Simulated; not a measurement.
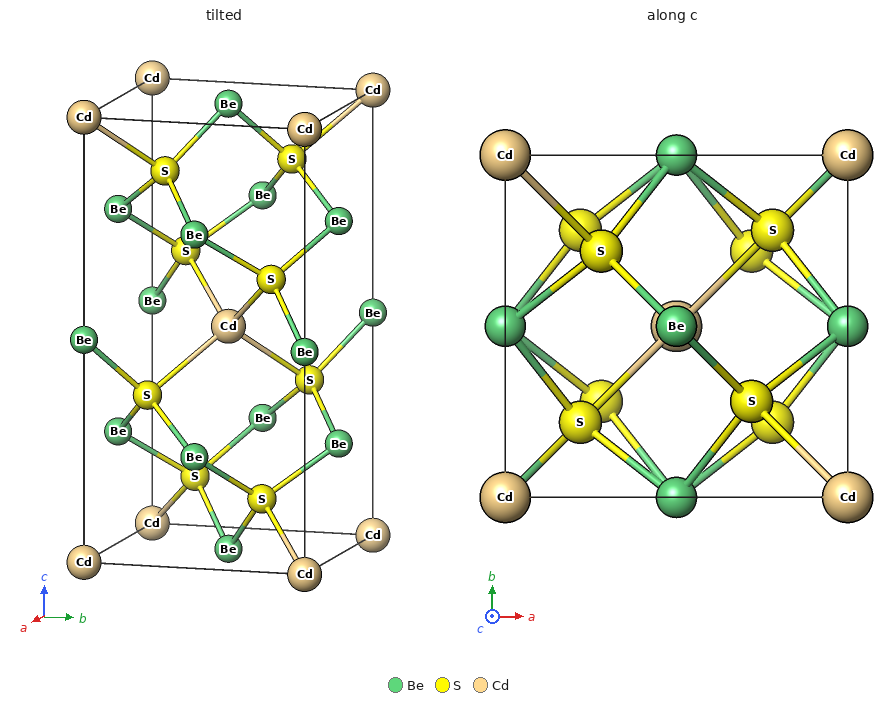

Drawn in the ball-and-stick manner and seen slightly off an axis and along the c axis. Lines trace the edges of the conventional unit cell.

Be₃CdS₄, space group I-42m (No. 121), a = 5.153 Å, b = 5.153 Å, c = 10.090 Å, α = 90.00°, β = 90.00°, γ = 90.00°. The structure comes from a structure type filled with these elements by a generator (whether the compound takes this form wasn't checked). Earlier steps of the study, as a rule a relaxation of our own, may have changed the cell and positions, so they can lie some per cent off the listed ones. It went into a calculation with the program.

This one geometry was computed with an electronic-structure code (DFT, plane waves, PAW) at five levels of theory: PBE, PBE0, r2SCAN, HSE06 and PBE with spin-orbit coupling. It was relaxed beforehand with r2SCAN.

**How does the band gap change with the level of theory?**

PBE with spin-orbit coupling: a gap of 3.16 eV, direct; PBE: a gap of 3.19 eV, direct; r2SCAN: a gap of 3.61 eV, direct; HSE06: a gap of 4.11 eV, direct; PBE0: a gap of 4.82 eV, direct.

**Collect the results in a table.**

| level | cutoff (eV) | k-mesh of the run's cell | gap (eV) | pressure (GPa) |
| --- | --- | --- | --- | --- |
| PBE | 420 | 8×8×8 | 3.19 | 0.8 |
| PBE0 | 420 | 4×4×4 | 4.82 | -0.6 |
| r2SCAN | 500 | 8×8×8 | 3.61 | 0.0 |
| HSE06 | 420 | 4×4×4 | 4.11 | -0.5 |
| PBE with spin-orbit coupling | 420 | 8×8×8 | 3.16 | 0.8 |

Gaps are taken on the k-mesh, the band path or extra points of each run.

Run times: 5 timed runs behind this (inputs of 8 atoms) took 5.1 to 38 s of wall time each (median 19 s), on 2 threads of AMD EPYC 7R13 (Zen 3), plus one NVIDIA H100 GPU for 3 of the runs. Of these: PBE band structure, 16 s on 2 threads; PBE0 single point, 38 s on one NVIDIA H100 GPU, with 2 threads. Each time covers all that its run computed. The hosts were shared, so the times are rough. The program was a development build.
